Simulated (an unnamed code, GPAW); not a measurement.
# A 6-layer slab of Y(0001): converging a work function

Wanted: a convergence study on the slab a 6-layer slab of Y(0001).

Program: GPAW 26.7.0 and the unnamed code. Level of theory: unnamed-code plane waves; slab in vacuum with a dipole correction, relaxation, in the first sound run; inputs show where later runs differ. Results are calculated unless marked as measured.

## 1. The starting structure

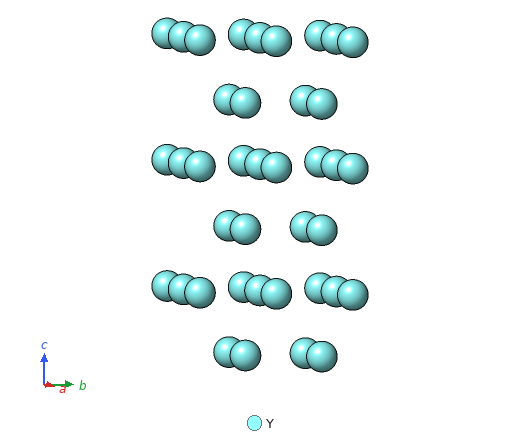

The cell as given, from the side, with the c axis up (yttrium teal). 2×2×1 cells are drawn. Some periodic images of atoms are drawn too.

The cell holds 6 atoms: 6 Y. Cell: a = 3.650 Å, b = 3.650 Å, c = 28.335 Å, α = 90.0°, β = 90.0°, γ = 60.0°. Vacuum lies along c.

As a file:

```xyz
6
Lattice="3.6500 0.0000 0.0000 1.8250 3.1610 0.0000 0.0000 0.0000 28.3354" Properties=species:S:1:pos:R:3
Y     3.6500    2.1073    7.0000
Y     0.0000    0.0000    9.8671
Y     3.6500    2.1073   12.7341
Y     0.0000    0.0000   15.6012
Y     3.6500    2.1073   18.4683
Y     0.0000    0.0000   21.3354
```

## 2. Relaxation

The atoms are relaxed first, since the surface dipole, and with it the work function, follows the positions of the outer layers. The lowest 3 atoms are held at bulk positions and keep their forces.

The input, input.yaml:

```yaml
crystal:
  lattice:
    - [3.65, 0.0, 0.0]
    - [1.825, 3.1609927238, 0.0]
    - [0.0, 0.0, 28.335375]
  atoms:
    - { symbol: "Y", position: [0.6666666667, 0.6666666667, 0.247041022] }
    - { symbol: "Y", position: [0.0, 0.0, 0.3482246132] }
    - { symbol: "Y", position: [0.6666666667, 0.6666666667, 0.4494082044] }
    - { symbol: "Y", position: [0.0, 0.0, 0.5505917956] }
    - { symbol: "Y", position: [0.6666666667, 0.6666666667, 0.6517753868] }
    - { symbol: "Y", position: [0.0, 0.0, 0.752958978] }
kpoints:
  mp_grid: { grid: [10, 10, 1] }
hamiltonian:
  xc: pbe
scf:
  occupations: { method: fermi_dirac, width: 0.1 }
efield:
  axis: 3
  dipole_correction: true
  ramp_width: 0.05
relax:
  f_tol: 0.02
  max_steps: 60
  constraints: [{ sites: [0, 1, 2] }]
output:
  write_potential: true
  write_density: true
  volumetric_format: npy
```

Run with:

```
> dft run input.yaml --threads 4 --pin off --max-ram 8192MiB --backend cpu --events-out ev --progress --plain --runs-dir out
```

Numbers of over 12 decimals in the logs are rounded to 6 here.

Output:

```text
Engine: dft, aarch64-unknown-linux-gnu
Pseudopotentials: kind: paw
Pseudopotential: Y, paw, valence charge 11, recommended cutoff 420 eV (normal), Y.paw
Functional definition: PBE
  parameter kappa = 0.804
  parameter beta = 0.066725
  exchange = pbe_x(kappa = kappa, mu = beta*pi^2/3)
  correlation = pbe_c(beta = beta)
Crystal: 6 atoms, lattice volume = 326.923 Å³
Basis set: ecut = 420 eV, 6251 PW (Γ), exchange–correlation on 50×50×384 points (8 copies of the dense FFT grid, shifted against one another)
Bands: 40, of which v1, the nominal top of the filled ones, is band 33 counted from 1 (32 counted from 0)
Symmetry: 6 space group operations
k-points: 14 of 100 (time reversal used)
Non-local potential: Y, projectors of the file, l = 0: 3, l = 1: 2, l = 2: 2, l = 3: 1
PAW form: soft (Blöchl's): semilocal exchange-correlation on the pseudo side does not see the compensation charge
PAW one-centre angular grid: Y, 590 points (default); XC on 64 Gauss nodes
Initial density: superposition of atomic densities (neutral atoms: chi_scale 0, normalization atom), corrected by the library's trained network
Initial wavefunctions: pseudopotential atomic-orbital guess
Functional: x = pbe(κ = 0.804, μ = 0.219515), c = pbe(β = 0.066725)
SCF iter   1: F=—  HF=-23090.778154 eV  |F-HF|=—  |Δ(HF+E_count)|=         —  Δρ=2.75e-3  dr2=7.04e-1  ethr=1.77e-3  p=0.000 e·Å  D=6.77e-14 V/Å  ΔV_dip=-0.00 eV  dr2_dipole=9.34e-7  V_vac-E_F(+/−)=3.00/3.00 eV  ⟨swp⟩=8.9  Hψ=2495  notcnv=0
efield: sawtooth ramp at fractional position 0.9750 (placed from the atoms, in the widest stretch of the axis that holds none; the zero of the levels goes with the place), width 0.0500; the density the first Hamiltonian is built on has a dipole p = 0.000 e·Å; the dipole correction subtracts the counter field D = 6.77e-14 V/Å, which shifts the + side's vacuum level by -0.00 eV against the − side's; the planar-averaged density in the ramp window peaks in size at 1.9e-4 e/Å³
preconditioner: auto → LDOS  [metal: Δε(μ)=0.006 eV  Ē_g=1.885 eV  σ=0.100 eV  W_gap=0.02  n_scr=48 (ndim 8)  ℏωp=8.7 eV  f_vac=0.331  D(μ)=13.83/eV (n_scr^D=126)  β→1.0]
SCF iter   2: F=—  HF=-23090.766374 eV  |F-HF|=—  |Δ(HF+E_count)|=   1.18e-2  Δρ=9.26e-4  dr2=1.44e-2  ethr=1.07e-3  p=0.000 e·Å  D=1.98e-6 V/Å  ΔV_dip=-0.00 eV  dr2_dipole=1.03e-5  V_vac-E_F(+/−)=3.25/3.25 eV  ⟨swp⟩=1.2  Hψ=675  notcnv=0
SCF iter   3: F=—  HF=-23090.766778 eV  |F-HF|=—  |Δ(HF+E_count)|=   4.03e-4  Δρ=5.21e-4  dr2=5.77e-3  ethr=2.19e-5  p=-0.000 e·Å  D=-1.10e-5 V/Å  ΔV_dip=0.00 eV  dr2_dipole=9.12e-6  V_vac-E_F(+/−)=3.31/3.31 eV  ⟨swp⟩=2.1  Hψ=947  notcnv=0
SCF iter   4: F=—  HF=-23090.766663 eV  |F-HF|=—  |Δ(HF+E_count)|=   1.14e-4  Δρ=1.49e-4  dr2=1.76e-4  ethr=8.74e-6  p=-0.000 e·Å  D=-1.89e-6 V/Å  ΔV_dip=0.00 eV  dr2_dipole=2.25e-7  V_vac-E_F(+/−)=3.34/3.34 eV  ⟨swp⟩=2.0  Hψ=879  notcnv=0
SCF iter   5: F=—  HF=-23090.766663 eV  |F-HF|=—  |Δ(HF+E_count)|=   9.67e-8  Δρ=4.83e-5  dr2=3.90e-5  ethr=2.67e-7  p=-0.000 e·Å  D=-1.96e-7 V/Å  ΔV_dip=0.00 eV  dr2_dipole=2.47e-9  V_vac-E_F(+/−)=3.36/3.36 eV  ⟨swp⟩=2.6  Hψ=1049  notcnv=0
SCF iter   6: F=—  HF=-23090.766665 eV  |F-HF|=—  |Δ(HF+E_count)|=   1.22e-6  Δρ=2.14e-5  dr2=1.10e-5  ethr=1.52e-8  p=0.000 e·Å  D=7.72e-7 V/Å  ΔV_dip=-0.00 eV  dr2_dipole=3.25e-9  V_vac-E_F(+/−)=3.37/3.37 eV  ⟨swp⟩=12.4  Hψ=5078  notcnv=0
SCF iter   7: F=-23090.766664 eV  HF=-23090.766664 eV  |F-HF|=6.28e-7  |Δ(HF+E_count)|=   1.91e-7  Δρ=7.71e-6  dr2=9.05e-7  ethr=1.52e-8  p=-0.000 e·Å  D=-8.62e-8 V/Å  ΔV_dip=0.00 eV  dr2_dipole=4.24e-10  V_vac-E_F(+/−)=3.37/3.37 eV  ⟨swp⟩=11.4  Hψ=4443  notcnv=0
WARN: efield: at this solve's end the planar-averaged density reaches 2.20e-5 e/Å³ inside the ramp window [0.9397, 0.0603] (bound 1e-5 e/Å³); the window's nearer edge stands 5.29 Å from this solve's nearest atom along the axis. Its work functions, free energy, forces, stress, dipole, levels and responses can be off, and this figure does not tell by how much. A short vacuum, a low `basis.ecutwfc` or `basis.ecutrho_ratio` and negative occupations (`scf.occupations.method`) can put density there. See the manual's quickstart, § The vacuum guard
SCF 1 converged in 7 iterations: F = -23090.766664 eV  dr2 = 9.05e-7
  greatest PAW one-centre occupation: 0.994 electrons in one spin orbital (limit 2), on the Y atom at site 2 (counted from 0), in its partial waves of l = 0
relax step   1: F+E_penalty+E_count = -23090.76666382 eV  Δ(F+E_penalty+E_count) = +0.000e0 eV  max|allowed force component| = 1.760e-1 eV/Å  Δτ_max = 0.0000 Å  (7 SCF iters, dr2 threshold 1.00e-5 eV, accepted)
Initial density: handed on by an earlier stage of this run
Initial wavefunctions: those handed on with the density
iter 1 solved again at ethr=5.49e-4 eV; its pass at ethr=3.10e-3 eV (dr2=3.62e-1 eV) is discarded
SCF iter   1: F=—  HF=-23090.791686 eV  |F-HF|=—  |Δ(HF+E_count)|=         —  Δρ=2.60e-3  dr2=4.55e-1  ethr=5.49e-4  p=-0.000 e·Å  D=-9.19e-8 V/Å  ΔV_dip=0.00 eV  dr2_dipole=8.62e-2  V_vac-E_F(+/−)=3.38/3.38 eV  ⟨swp⟩=1.0  Hψ=1664  notcnv=0
efield: sawtooth ramp at fractional position 0.9750 (handed on by an earlier solve), width 0.0500; the density the first Hamiltonian is built on has a dipole p = -0.000 e·Å; the dipole correction subtracts the counter field D = -9.19e-8 V/Å, which shifts the + side's vacuum level by +0.00 eV against the − side's; the planar-averaged density in the ramp window peaks in size at 2.2e-5 e/Å³
eigensolver tolerance schedule calibrated: the retry pair's looser diagonalisation under-reported the residual by θ = 0.20 (0.27/decade); ethr = c·dr2/N_el runs at the constant in force after the calibration composes with the one it found (an armed cap, an earlier calibration), c = 1.4e-2
preconditioner: auto → LDOS  [metal: Δε(μ)=0.008 eV  Ē_g=1.919 eV  σ=0.100 eV  W_gap=0.02  n_scr=48 (ndim 8)  ℏωp=8.7 eV  f_vac=0.338  D(μ)=12.69/eV (n_scr^D=112)  β→1.0]
SCF iter   2: F=—  HF=-23090.777451 eV  |F-HF|=—  |Δ(HF+E_count)|=   1.42e-2  Δρ=1.20e-3  dr2=2.49e-2  ethr=9.43e-5  p=0.005 e·Å  D=2.72e-3 V/Å  ΔV_dip=-0.08 eV  dr2_dipole=2.10e-4  V_vac-E_F(+/−)=3.29/3.37 eV  ⟨swp⟩=2.0  Hψ=925  notcnv=0
SCF iter   3: F=—  HF=-23090.775624 eV  |F-HF|=—  |Δ(HF+E_count)|=   1.83e-3  Δρ=4.77e-4  dr2=5.73e-3  ethr=5.16e-6  p=0.002 e·Å  D=1.28e-3 V/Å  ΔV_dip=-0.04 eV  dr2_dipole=6.15e-4  V_vac-E_F(+/−)=3.33/3.37 eV  ⟨swp⟩=2.5  Hψ=1040  notcnv=0
SCF iter   4: F=—  HF=-23090.775552 eV  |F-HF|=—  |Δ(HF+E_count)|=   7.25e-5  Δρ=1.60e-4  dr2=5.88e-4  ethr=1.19e-6  p=0.002 e·Å  D=1.17e-3 V/Å  ΔV_dip=-0.03 eV  dr2_dipole=1.96e-4  V_vac-E_F(+/−)=3.34/3.37 eV  ⟨swp⟩=2.1  Hψ=943  notcnv=0
SCF iter   5: F=—  HF=-23090.775551 eV  |F-HF|=—  |Δ(HF+E_count)|=   8.89e-7  Δρ=4.82e-5  dr2=2.37e-5  ethr=1.22e-7  p=0.002 e·Å  D=9.15e-4 V/Å  ΔV_dip=-0.03 eV  dr2_dipole=1.81e-6  V_vac-E_F(+/−)=3.34/3.37 eV  ⟨swp⟩=2.1  Hψ=949  notcnv=0
SCF iter   6: F=—  HF=-23090.775551 eV  |F-HF|=—  |Δ(HF+E_count)|=   1.48e-7  Δρ=1.71e-5  dr2=3.75e-6  ethr=4.91e-9  p=0.001 e·Å  D=7.26e-4 V/Å  ΔV_dip=-0.02 eV  dr2_dipole=2.56e-7  V_vac-E_F(+/−)=3.35/3.37 eV  ⟨swp⟩=3.1  Hψ=1086  notcnv=0
SCF iter   7: F=-23090.775550 eV  HF=-23090.775551 eV  |F-HF|=1.17e-6  |Δ(HF+E_count)|=   4.39e-8  Δρ=8.63e-6  dr2=1.22e-6  ethr=4.01e-10  p=0.001 e·Å  D=6.08e-4 V/Å  ΔV_dip=-0.02 eV  dr2_dipole=1.83e-7  V_vac-E_F(+/−)=3.35/3.37 eV  ⟨swp⟩=12.5  Hψ=4752  notcnv=0
WARN: efield: at this solve's end the planar-averaged density reaches 2.19e-5 e/Å³ inside the ramp window [0.9397, 0.0603] (bound 1e-5 e/Å³); the window's nearer edge stands 5.29 Å from this solve's nearest atom along the axis. Its work functions, free energy, forces, stress, dipole, levels and responses can be off, and this figure does not tell by how much. A short vacuum, a low `basis.ecutwfc` or `basis.ecutrho_ratio` and negative occupations (`scf.occupations.method`) can put density there. See the manual's quickstart, § The vacuum guard
SCF 2 converged in 7 iterations: F = -23090.775550 eV  dr2 = 1.22e-6
  Residual-converged pass: ⟨swp⟩=1.1  Hψ=617  notcnv=0  max |occ|·‖R‖ = 7.0e-9 eV (tolerance 1.0e-8 eV)  dr2=1.22e-6  dr2_onsite=5.28e-9  max |Δocc| = 6.2e-11
  greatest PAW one-centre occupation: 0.994 electrons in one spin orbital (limit 2), on the Y atom at site 5 (counted from 0), in its partial waves of l = 0
relax step   2: F+E_penalty+E_count = -23090.77555014 eV  Δ(F+E_penalty+E_count) = -8.886e-3 eV  max|allowed force component| = 2.534e-3 eV/Å  Δτ_max = 0.1022 Å  (7 SCF iters, dr2 threshold 1.94e-6 eV, accepted)
iter 1 solved again at ethr=1.86e-9 eV; its pass at ethr=3.10e-3 eV (dr2=1.23e-6 eV) is discarded
SCF iter   1: F=—  HF=-23090.775553 eV  |F-HF|=—  |Δ(HF+E_count)|=         —  Δρ=8.65e-6  dr2=1.23e-6  ethr=1.86e-9  p=0.001 e·Å  D=6.08e-4 V/Å  ΔV_dip=-0.02 eV  dr2_dipole=1.88e-7  V_vac-E_F(+/−)=3.35/3.37 eV  ⟨swp⟩=1.0  Hψ=1456  notcnv=0
efield: sawtooth ramp at fractional position 0.9750 (handed on by an earlier solve), width 0.0500; the density the first Hamiltonian is built on has a dipole p = 0.001 e·Å; the dipole correction subtracts the counter field D = 6.08e-4 V/Å, which shifts the + side's vacuum level by -0.02 eV against the − side's; the planar-averaged density in the ramp window peaks in size at 2.2e-5 e/Å³
preconditioner: auto → LDOS  [metal: Δε(μ)=0.012 eV  Ē_g=1.908 eV  σ=0.100 eV  W_gap=0.03  n_scr=48 (ndim 8)  ℏωp=8.7 eV  f_vac=0.336  D(μ)=13.16/eV (n_scr^D=126)  β→1.0]
SCF iter   2: F=—  HF=-23090.775551 eV  |F-HF|=—  |Δ(HF+E_count)|=   1.63e-6  Δρ=7.06e-6  dr2=6.47e-7  ethr=1.86e-9  p=0.001 e·Å  D=5.74e-4 V/Å  ΔV_dip=-0.02 eV  dr2_dipole=5.23e-8  V_vac-E_F(+/−)=3.35/3.37 eV  ⟨swp⟩=2.1  Hψ=931  notcnv=0
SCF iter   3: F=-23090.775551 eV  HF=-23090.775551 eV  |F-HF|=8.25e-8  |Δ(HF+E_count)|=   8.30e-8  Δρ=1.67e-6  dr2=8.95e-8  ethr=1.52e-10  p=0.001 e·Å  D=5.70e-4 V/Å  ΔV_dip=-0.02 eV  dr2_dipole=2.23e-8  V_vac-E_F(+/−)=3.35/3.37 eV  ⟨swp⟩=8.0  Hψ=4148  notcnv=0
WARN: efield: at this solve's end the planar-averaged density reaches 2.19e-5 e/Å³ inside the ramp window [0.9397, 0.0603] (bound 1e-5 e/Å³); the window's nearer edge stands 5.29 Å from this solve's nearest atom along the axis. Its work functions, free energy, forces, stress, dipole, levels and responses can be off, and this figure does not tell by how much. A short vacuum, a low `basis.ecutwfc` or `basis.ecutrho_ratio` and negative occupations (`scf.occupations.method`) can put density there. See the manual's quickstart, § The vacuum guard
SCF 3 converged in 3 iterations: F = -23090.775551 eV  dr2 = 8.95e-8
relax step   3: F+E_penalty+E_count = -23090.77555116 eV  Δ(F+E_penalty+E_count) = -1.016e-6 eV  max|allowed force component| = 2.685e-3 eV/Å  Δτ_max = 0.0000 Å  (3 SCF iters, accepted)
NSCF: frozen V_eff on 14 k-points
the band table was solved once a step of the walk had ended and its energy, with any forces and stress, was formed, with the checks that follow a solve (2680 applications of the Hamiltonian). They found nothing against the state; the energy, forces and stress were not computed again (output.eigenvalues in the input reference)
WARN: The output density's exchange-correlation potential varies sharply where the density is thin. Do not read a vacuum level from v_tot or v_xc, or from such a field of the output density. On a cell that repeats whose density bears no net charge and no dipole along the vacuum's axis use v_es (v_loc + v_h of the components); under efield.dipole_correction with no amplitude use v_es + v_field, which holds any externa [...]
SCF converged after 3 iterations
Free energy (F): -23090.775551 eV
Harris-Foulkes:  -23090.775551 eV  (|F-HF|=8.25e-8)
Internal energy: -23090.352814 eV  (E = F + TS)
E sigma→0 (E₀):  -23090.564183 eV
Entropy (-TS):   -0.422737 eV (-70.456 meV/atom)
Fermi energy:    4.429964 eV
Dipole field:    D = 0.000727 V/Å  (p = 0.001313 e·Å, saw-weighted, corrected)
Work function:   Φ+ = 3.3513 eV   Φ− = 3.3720 eV
Levels:          The Fermi level and band energies are counted from a zero that moves with the ramp; work functions are not
Vacuum region:   at the solve's end the planar-averaged density reaches 2.19e-5 e/Å³ inside the ramp window [0.9397, 0.0603] (bound 1e-5 e/Å³)
--- Per-component energies (eV) ---
  E_band       = -1060.519120
  E_kinetic    = 1823.966091
  E_local      = -29773.675702  (includes V_loc(G=0)·N_el)
  E_nonlocal   = 301.076460
  E_hartree    = 14047.785241
  E_xc         = -1035.095867
  E_vxc        = -1187.820236  (∫ρ·V_xc dr)
  E_paw        = -16952.128282  (= ΣΔE_a)
  E_vpaw       = -319.636746  (= ΣTr[D̂ρ^β])
  E_aug_tail   = 0.000020  (compensation charges beyond the density's cutoff)
  E_efield     = 0.000000  (sawtooth field / dipole correction)
  E_vefield    = 0.001047  (∫n·V_field dr)
  E_ewald      = 8497.719224
  E_smearing   = -0.422737  (= −TS)
  E_closure    = 0.000000  (closes the sum)
  Σ components = -23090.775551   (vs F -23090.775551, Δ=0.00e0)
--- Forces (eV/Å), atoms counted from 1 ---
  atom   1  Y      0.00000000     0.00000000     0.17484955
  atom   2  Y      0.00000000    -0.00000000    -0.17657297
  atom   3  Y      0.00000000     0.00000000     0.00585954
  atom   4  Y      0.00000000    -0.00000000     0.00024055
  atom   5  Y      0.00000000     0.00000000    -0.00268545
  atom   6  Y     -0.00000000    -0.00000000    -0.00178305
  max |Σ_I F_I| component: 9.18e-5 eV/Å
--- Band table (eV; the first three rows and the last of 14) ---
  k-point 0: bands = [... 29 lower, 2.4895, 4.5968, 4.6149, 5.1712, 5.2248, 5.5336, 5.9717, 5.9717, ... 3 higher]
  k-point 1: bands = [... 29 lower, 2.6861, 4.6025, 4.6281, 4.9932, 5.0203, 5.4271, 5.7032, 5.7124, ... 3 higher]
  k-point 2: bands = [... 29 lower, 3.1821, 4.4613, 4.5020, 4.5900, 4.7376, 5.0972, 5.1451, 5.1827, ... 3 higher]
  k-point 13: bands = [... 29 lower, 3.9828, 4.0030, 4.1064, 4.1907, 4.3408, 4.5094, 4.7083, 4.8403, ... 3 higher]
--- Relaxed structure (3 steps of the walk, 3 accepted, 0 SCFs on fresh bases) ---
  F+E_penalty+E_count = -23090.77555116 eV   max|allowed force component| = 2.685e-3 eV/Å
  atoms:
    - { symbol: Y, position: [0.666667, 0.666667, 0.247041] }
    - { symbol: Y, position: [0.0, 0.0, 0.3482246132] }
    - { symbol: Y, position: [0.666667, 0.666667, 0.4494082044] }
    - { symbol: Y, position: [0, 0, 0.549931] }
    - { symbol: Y, position: [0.666667, 0.666667, 0.651422] }
    - { symbol: Y, position: [0, 0, 0.749352] }
```

Run time: 13 s. Hardware: 4 threads of Arm Neoverse V1, shared host; peak memory 0.66 GiB.

The steps of the relaxation:

```
step  energy less that of the first step (eV)  largest force component (eV/Å)
   1                                   0.0000                          0.1760
   2                                  -0.0089                          0.0025
   3                                  -0.0089                          0.0027
```

Forces are held to the 6 operations that the run works with; a distortion that breaks them can't arise in this run.

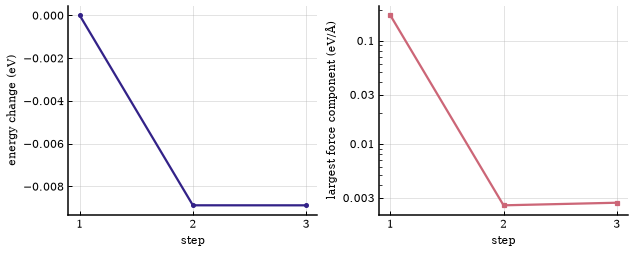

Energy and largest force along the relaxation.

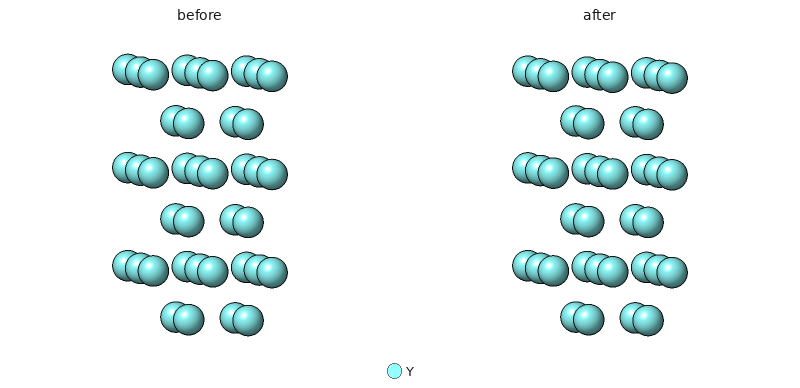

The structure before and after the relaxation, drawn at the same scale.

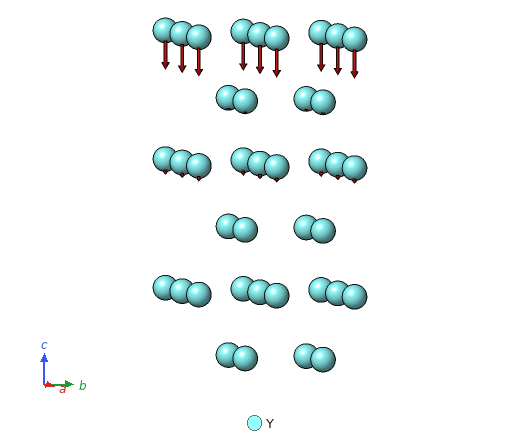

Displacements in the relaxation, exaggerated; the longest in the cell stands for 0.10 Å. 2×2×1 cells are drawn. Some periodic images of atoms are drawn too.

The atoms that moved most (Å):

```
atom     dx     dy      dz  length
  Y6  0.000  0.000  -0.102   0.102
  Y4  0.000  0.000  -0.019   0.019
  Y5  0.000  0.000  -0.010   0.010
```

Final coordinates:

```xyz
6
Lattice="3.6500 0.0000 0.0000 1.8250 3.1610 0.0000 0.0000 0.0000 28.3354" Properties=species:S:1:pos:R:3
Y     3.6500    2.1073    7.0000
Y     0.0000    0.0000    9.8671
Y     3.6500    2.1073   12.7341
Y     0.0000    0.0000   15.5825
Y     3.6500    2.1073   18.4583
Y     0.0000    0.0000   21.2332
```

This step gave:

| Item | Value |
| --- | --- |
| free energy | -23090.7756 eV |
| smearing term TS | 0.4227 eV |
| symmetry operations | 6 |
| upper work function | 3.351 eV |
| lower work function | 3.372 eV |
| dipole along the normal | 0.001313 e·Å |
| dipole field | 7.27e-4 V/Å |
| vacuum level above | 7.781 eV |
| vacuum level below | 7.802 eV |

The electrostatic potential energy of an electron (with the applied field's), less the Fermi level, planar mean oscillates, so the rows of the table below give means over windows of 2.8 Å about each position, cut where the curve ends. Its maxima inside the range that stand out by 2 % of the span (Å: eV): 8.4: 0.928, 11.4: 0.720, 14.2: 0.738, 17.0: 0.749, 19.8: 0.563. Its minima: 6.9: -13.3, 9.9: -12.9, 12.7: -12.9, 15.6: -12.9, 18.4: -12.8, 21.3: -13.3.

Electrostatic potential energy of an electron (with the applied field's), less the Fermi level, planar mean against z; means over each step:

```
z (Å)  electrostatic potential energy of an electron (with the applied field's), less the Fermi level, planar mean (eV)
 1.40                                                                                                              3.37
 4.20                                                                                                              2.88
 7.00                                                                                                             -6.00
 9.80                                                                                                             -5.61
12.60                                                                                                             -5.69
15.40                                                                                                             -5.70
18.20                                                                                                             -5.59
21.00                                                                                                             -5.99
23.80                                                                                                              2.60
26.60                                                                                                              3.35
```

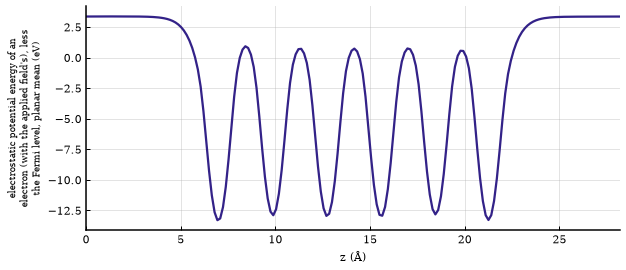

Electrostatic potential energy of an electron (with the applied field's), less the Fermi level, planar mean against z.

The valence density, planar mean oscillates, so the rows of the table below give means over windows of 2.8 Å about each position, cut where the curve ends. Its maxima inside the range that stand out by 2 % of the span (Å: e/Å³): 6.9: 0.673, 9.9: 0.677, 12.7: 0.675, 15.6: 0.673, 18.4: 0.678, 21.3: 0.678. Its minima: 8.4: 0.102, 11.4: 0.100, 14.2: 0.102, 17.0: 0.0988, 19.8: 0.110.

The valence density, planar mean by z; means over each step:

```
z (Å)  valence density, planar mean (e/Å³)
 1.40                               4.3e-5
 4.20                              0.00893
 7.00                                0.330
 9.80                                0.338
12.60                                0.338
15.40                                0.338
18.20                                0.339
21.00                                0.337
23.80                               0.0135
26.60                               6.9e-5
```

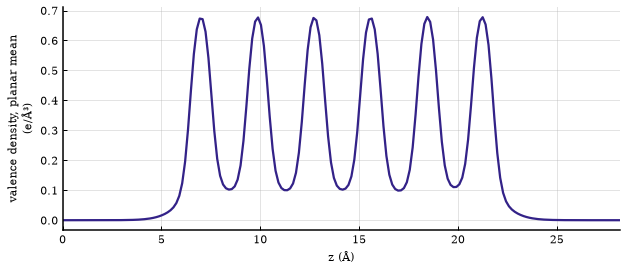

Valence density, planar mean against z.

The relaxation lowered the energy of the cell by 0.00889 eV.

(Continued in part 2 of 3.)

[Logs are printed without paths, hosts, clocks, repeated set-up lines and the standing remarks that a program may print on its own settings, such as how far it seeks lower states.]

[Hosts, paths, dates, database ids (printed as entryN), source tags and the programs' standing remarks are cut or masked in the printed files.]
